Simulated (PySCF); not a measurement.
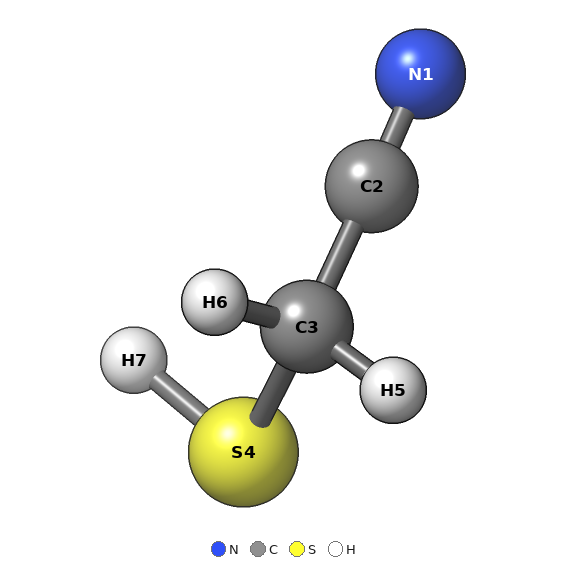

The computed structure is the end point of a PBE0-D3(BJ)/def2-SVP optimisation. No frequency run is at hand to confirm it as a minimum. Electric field gradients from the ground-state density, B3LYP/pcJ-1 (PySCF 2.14.0), non-relativistic apart from any core potentials.

Give the largest field-gradient component, the quadrupole coupling constant and the asymmetry for 14N at N1 (Q = 20.44 mb), 33S at S4 (Q = −67.81 mb).

| atom | V_zz (a.u.) | e²qQ/h (MHz) | η |
| --- | --- | --- | --- |
| N1 | −0.948 | −4.55 | 0.03 |
| S4 | −3.203 | 51.0 | 0.61 |

Run time: the B3LYP/pcJ-1 indirect spin-spin coupling run behind this (7 atoms in its input) took 9.2 s of wall time on one thread (processor not recorded).
